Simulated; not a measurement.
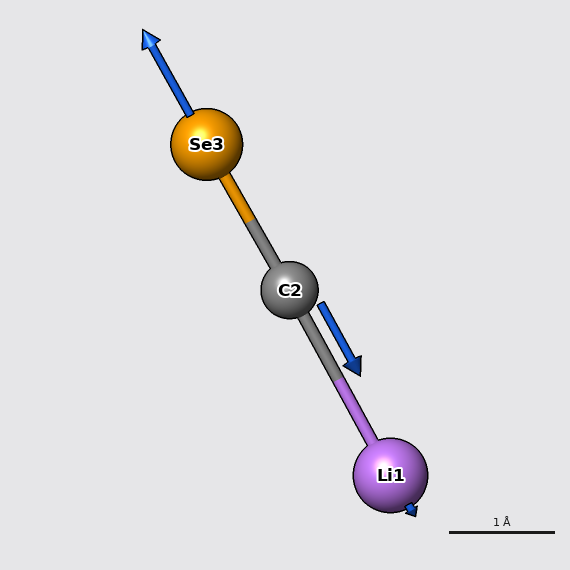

Arrows show the forces on the atoms, 0.8 Å of arrow for 1 eV/Å; forces under a tenth of the largest aren't drawn. The species has charge +1 and is a spin singlet. Level of theory: r2SCAN-D4/def2-TZVPP.

Question: On which atom is the force largest, and how large is it?

Answer: On Se3: 1.21 eV/Å.

Question: Which bond do the forces act along most?

Answer: C2–Se3, now 1.621 Å: the forces push its atoms apart, so a first step downhill lengthens it.

List the force components in the frame of the picture (x right, y up, z towards the viewer), in eV/Å.

```
atom     Fx     Fy     Fz
 Li1   0.10  −0.16  −0.02
  C2   0.49  −0.89  −0.11
 Se3  −0.58   1.05   0.13
```

Run time: the r2SCAN-D4/def2-TZVPP run behind this (3 atoms in its input) took 0.95 s of wall time on 2 threads of Intel Xeon 6975P-C. The host was shared, and the program was a development build.
